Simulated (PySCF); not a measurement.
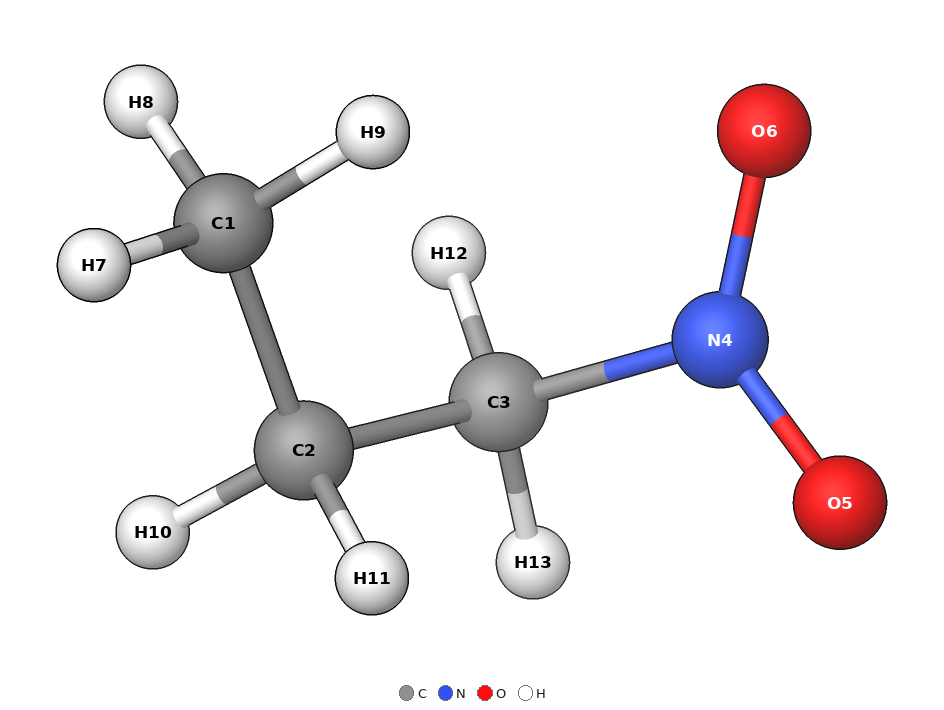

The geometry was computed by an optimisation with GFN2-xTB. No frequency run is at hand to confirm it as a minimum. Electric field gradients from the ground-state density, B3LYP/pcJ-1 (PySCF 2.14.0), non-relativistic apart from any core potentials.

Give the largest field-gradient component, the quadrupole coupling constant and the asymmetry for 14N at N4 (Q = 20.44 mb), 17O at O5 (Q = −25.6 mb), 17O at O6 (Q = −25.6 mb).

| atom | V_zz (a.u.) | e²qQ/h (MHz) | η |
| --- | --- | --- | --- |
| N4 | −0.311 | −1.49 | 0.35 |
| O5 | −2.368 | 14.24 | 0.49 |
| O6 | −2.414 | 14.52 | 0.46 |

The B3LYP/pcJ-1 indirect spin-spin coupling run behind this (13 atoms in its input) took 35 s of wall time on one thread (processor not recorded).
